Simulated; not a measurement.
C20H16MnN4 (charge +2, sextet)

Input file:

```
crystal:
  periodic: [false, false, false]
  atoms:
    - {symbol: Mn, position_ang: [0.000719, 0.001760, -0.001011]}
    - {symbol: N, position_ang: [0.553590, 0.003960, 2.029550]}
    - {symbol: C, position_ang: [-0.291167, 0.006671, 3.077461]}
    - {symbol: C, position_ang: [0.154407, 0.010431, 4.396499]}
    - {symbol: C, position_ang: [1.531284, 0.011869, 4.630416]}
    - {symbol: C, position_ang: [2.410160, 0.008855, 3.545507]}
    - {symbol: C, position_ang: [1.897305, 0.004757, 2.243525]}
    - {symbol: C, position_ang: [2.752020, 0.000859, 1.031101]}
    - {symbol: C, position_ang: [4.150625, -0.002255, 1.076652]}
    - {symbol: C, position_ang: [4.877151, -0.006406, -0.115654]}
    - {symbol: C, position_ang: [4.194178, -0.007577, -1.333871]}
    - {symbol: C, position_ang: [2.802111, -0.004203, -1.310337]}
    - {symbol: N, position_ang: [2.098960, -0.000159, -0.162589]}
    - {symbol: H, position_ang: [-1.362091, 0.005670, 2.847530]}
    - {symbol: H, position_ang: [-0.565863, 0.012456, 5.217756]}
    - {symbol: H, position_ang: [1.922206, 0.015253, 5.651517]}
    - {symbol: H, position_ang: [3.486449, 0.009959, 3.722271]}
    - {symbol: H, position_ang: [4.678738, -0.001789, 2.030980]}
    - {symbol: H, position_ang: [5.970239, -0.008909, -0.090560]}
    - {symbol: H, position_ang: [4.725661, -0.010972, -2.288213]}
    - {symbol: H, position_ang: [2.225730, -0.004768, -2.241752]}
    - {symbol: N, position_ang: [-1.329269, 1.340615, -0.932450]}
    - {symbol: C, position_ang: [-1.262230, 2.683962, -0.880519]}
    - {symbol: C, position_ang: [-2.184038, 3.503722, -1.526046]}
    - {symbol: C, position_ang: [-3.213112, 2.899776, -2.251819]}
    - {symbol: C, position_ang: [-3.285353, 1.506536, -2.307665]}
    - {symbol: C, position_ang: [-2.326785, 0.739552, -1.636069]}
    - {symbol: C, position_ang: [-2.322711, -0.743806, -1.638286]}
    - {symbol: C, position_ang: [-3.277122, -1.514078, -2.312043]}
    - {symbol: C, position_ang: [-3.196755, -2.907057, -2.260876]}
    - {symbol: C, position_ang: [-2.163978, -3.507459, -1.537413]}
    - {symbol: C, position_ang: [-1.246769, -2.684524, -0.889389]}
    - {symbol: N, position_ang: [-1.321729, -1.341441, -0.936728]}
    - {symbol: H, position_ang: [-0.439195, 3.114530, -0.300046]}
    - {symbol: H, position_ang: [-2.092566, 4.590112, -1.458010]}
    - {symbol: H, position_ang: [-3.957487, 3.507792, -2.773093]}
    - {symbol: H, position_ang: [-4.086744, 1.029457, -2.873190]}
    - {symbol: H, position_ang: [-4.081582, -1.039788, -2.875545]}
    - {symbol: H, position_ang: [-3.937741, -3.517639, -2.783968]}
    - {symbol: H, position_ang: [-2.066202, -4.593521, -1.473010]}
    - {symbol: H, position_ang: [-0.421054, -3.112201, -0.310572]}
basis:
  gaussian: {orbitals: def2-TZVP, fitting: {mean_field: def2-universal-jkfit}, initial_orbitals: start.molden}
total_charge: 2
magnetization: {spin_polarized: true, initial_magnetization: 5}
hamiltonian: {xc: pbe0, dispersion: d4}
scf: {omitted_lower_state_checks: [starts]}
output: {forces: true, orbitals: {seedname: orbitals}}
```

Launched as:

```sh
dft run in.yaml --threads 2 --pin off --events-out ev --progress --plain --max-ram 22528MiB --backend cuda --devices 0, --max-vram 18GiB
```

Geometry: r2SCAN-D4/def2-SVP; not at a stationary point (largest force 0.6 eV/Å).

Theory: UKS PBE0-D4/def2-TZVP.

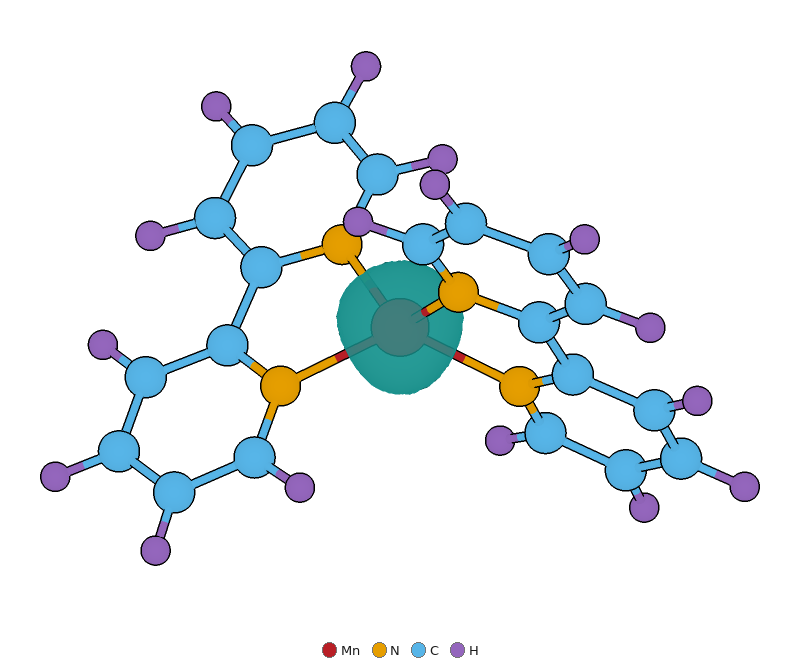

Figure 1. Isosurface of the spin density (α minus β) at +0.15 e/Å³ (teal), seen at a tilt.

> Describe the spin distribution.

The unpaired spin (5 electrons) lies mostly on Mn1 (about 4.6), in electrons by Hirshfeld's partition.

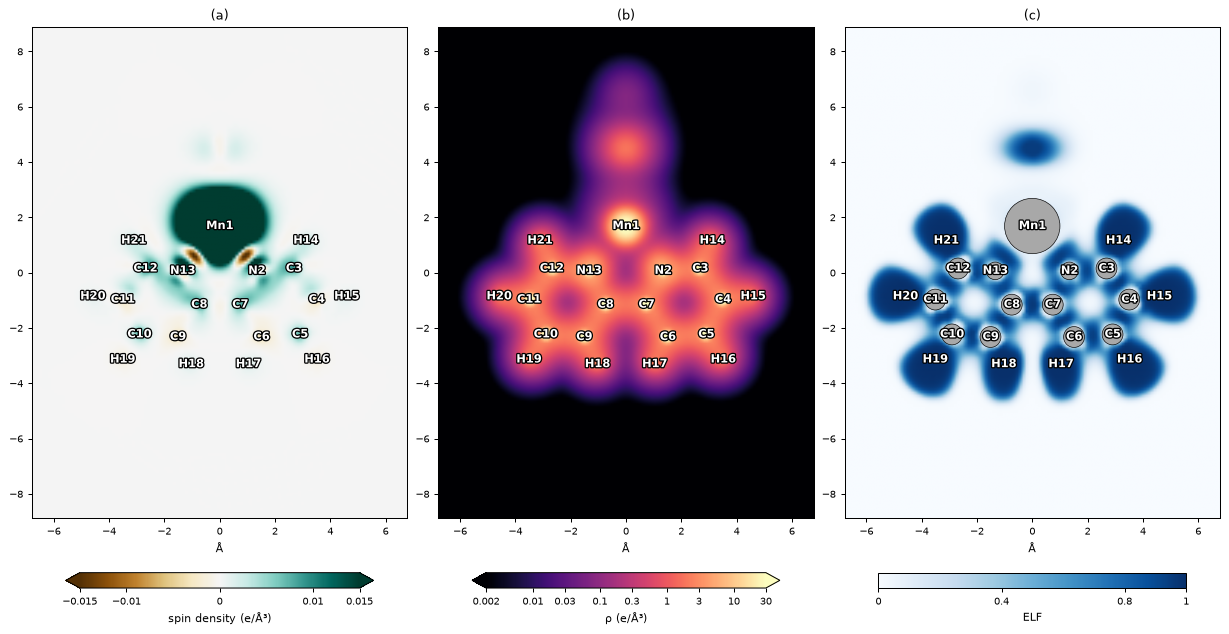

Figure 2. (a) spin density (α minus β); (b) total electron density; (c) ELF on the plane of atoms C7, C8 and N13. Grey discs cover the atomic cores in the ELF map.

> What does the map show?

- The plane passes through Mn, N, C and H nuclei.
- C–N (1.35 Å): the density is about 2.4 e/Å³ at the midpoint; the ELF peaks at about 0.90 between the atoms (a covalent bond).
- C–C (1.39 Å): ρ at the midpoint is about 2.2 e/Å³; the ELF peaks at about 0.95 between the atoms (a covalent bond).
- Mn–N (2.10 Å): ρ at the midpoint is about 0.53 e/Å³; the ELF peaks at about 0.95 in the valence shell of N, 0.7 Å from its nucleus, and is about 0.25 at the midpoint.
- C–H (1.10 Å): the density is about 2.1 e/Å³ at the midpoint; the ELF climbs to about 1 towards the hydrogen, as it does in any bond to H; an ordinary covalent bond to hydrogen.
- C–C (1.48 Å): the density is about 1.9 e/Å³ at the midpoint; the ELF peaks at about 0.95 between the atoms, as expected for a covalent bond.

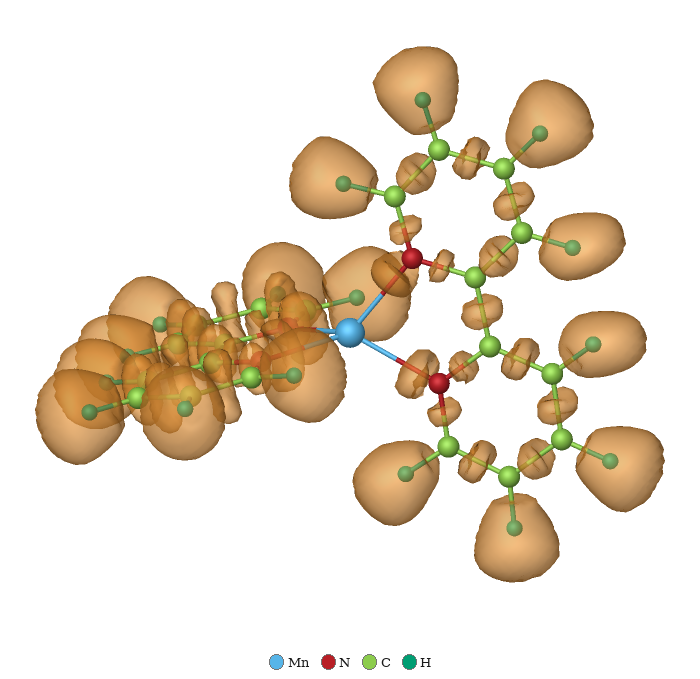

Figure 3. Isosurface of the ELF at 0.8 (orange), seen at a tilt. Only the valence region is drawn (cores and ρ < 0.01 e/Å³ removed).

> Where are the electrons localised?

The ELF exceeds this value in 18 regions between bonded C–C atoms (shared pairs), eight regions between bonded C–N atoms (shared pairs), 16 regions around hydrogen nuclei and four lobes of the valence shell of N pointing towards Mn.

The PBE0-D4/def2-TZVP single point behind this (41 atoms in its input) took 14 s (wall time) on one NVIDIA H100 GPU, with 2 threads of AMD EPYC 7R13. The host and GPU were shared, so the time is rough. The program was a development build.
